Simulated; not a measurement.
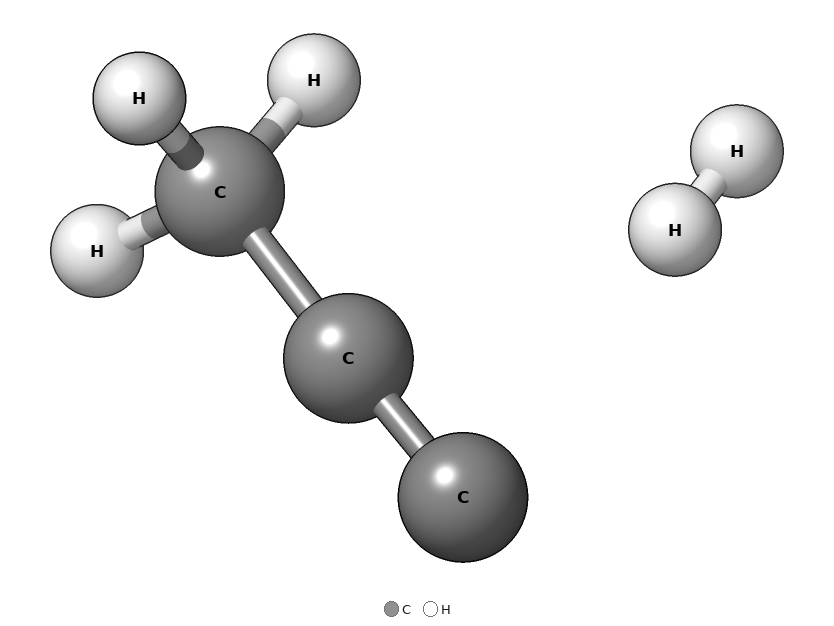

Charge −1, singlet. The computed structure is the end point of a PBE0-D4/def2-TZVPD optimisation. No frequency run is at hand to confirm it as a minimum. Method: RKS PBE-D4/def2-TZVPPD.

> Estimate the dispersion correction.

−12.6 kJ/mol.

The PBE-D4/def2-TZVPPD run behind this (8 atoms in its input) needed 0.9 s (wall time) on 2 threads of Intel Xeon 6975P-C. The host was shared with other jobs. The program was a development build.
